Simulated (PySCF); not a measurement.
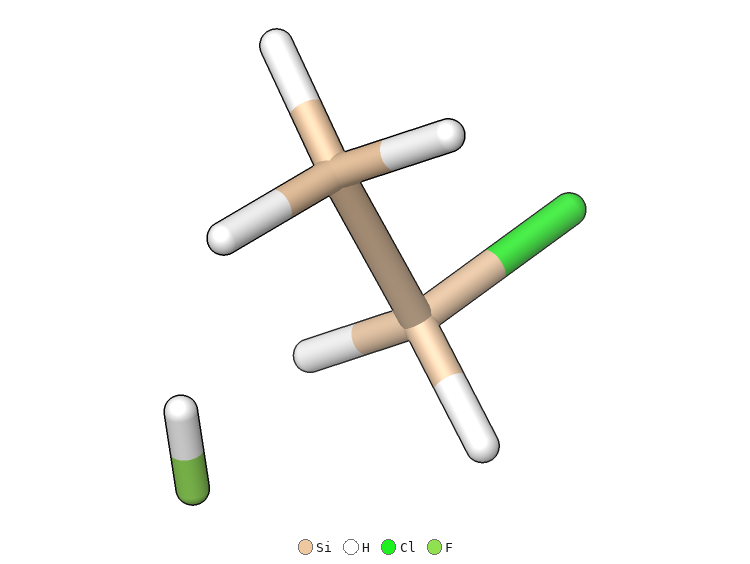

(Drawn from a calculation with PySCF.)

A stick model of a molecule.

> What is the molecular formula?

ClFH6Si2, 10 atoms: 1 chlorine, 1 fluorine, 6 hydrogen and 2 silicon. Judged by distances it falls into 2 fragments: ClH5Si2, HF.

> How many bonds of each kind are drawn?

5 Si–H, 1 Si–Si, 1 Cl–Si, 1 F–H. Sticks follow a distance rule.

> How many atoms are distinct by symmetry?

8: 1 Si, 1 Si, 2 H, 1 Cl, 1 H, 1 F, 1 H, 2 H.

> What is the point group of this geometry?

Cs.

Run time: the PBE0-D4/def2-TZVP run behind this (10 atoms in its input) took 8.7 min of wall time on 4 threads of Intel Xeon at 2.5 GHz. The host was shared with other jobs.
